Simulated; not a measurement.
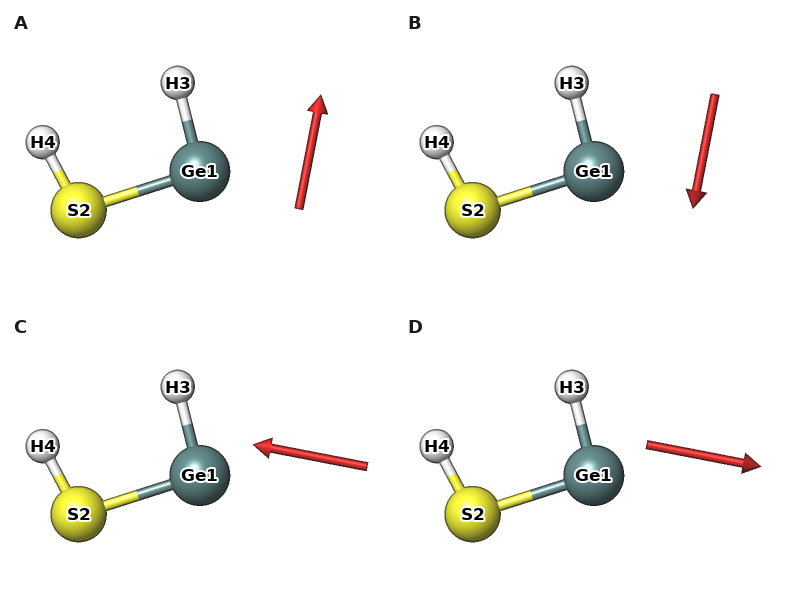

The same molecule four times, each with an arrow. Computed geometry: PBE0-D4/def2-TZVP optimisation. Properties computed with RKS PBE0-D4/def2-TZVP.

### Which arrow points along the dipole moment, from the negative to the positive end?

A. The dipole moment is 0.98 D; it points from the side of S2 to the side of H3 (the outermost atoms at the two ends).

Time and hardware: the PBE0-D4/def2-TZVP relaxation behind this (4 atoms in its input) took 7.5 s of wall time on 2 threads of Arm Neoverse V1. The host was shared, so the time is rough. The program was a development build.
